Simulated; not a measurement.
# Bands of Fe(111) along high-symmetry lines by spin

Fe(111) as a slab 10 Å thick; a = 4.059 Å in the plane. Calculated with the r²SCAN functional (a plane-wave cutoff of 500 eV and 12 × 12 × 1 k-points). The cell of 13 atoms carries a moment of 36.01 μB. Zero is the Fermi level, the same for both spins.

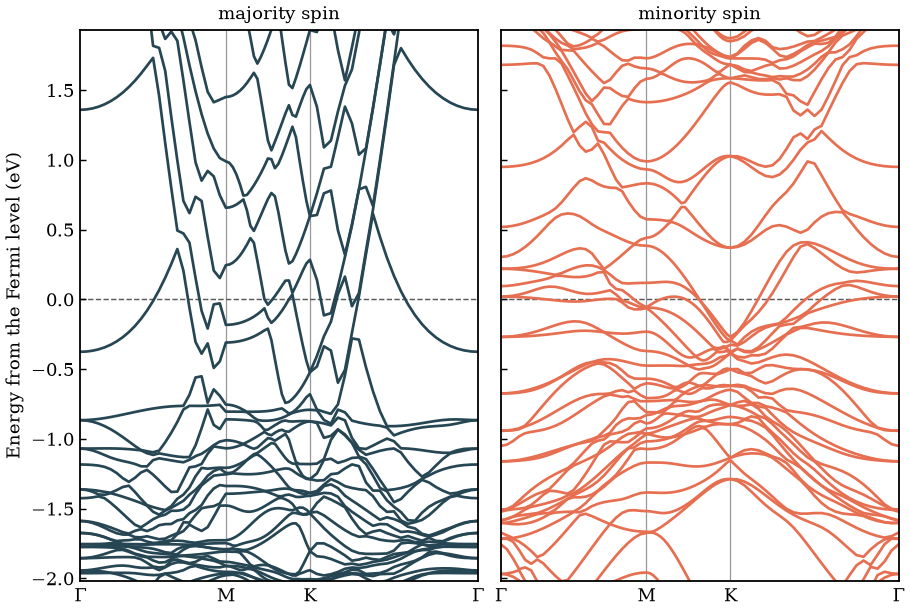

Three majority bands cross the Fermi level. Five minority bands cross the Fermi level. The bands are those of this one magnetic state; whether another order of the moments lies lower isn't tested here.

Run time: 20 min on 4 threads of Arm Neoverse V2, shared host (SCF, bands and DOS (altered settings), r2SCAN, spin-polarised, Fe, 13 atoms, k-mesh 12×12×1, cutoff 500 eV).
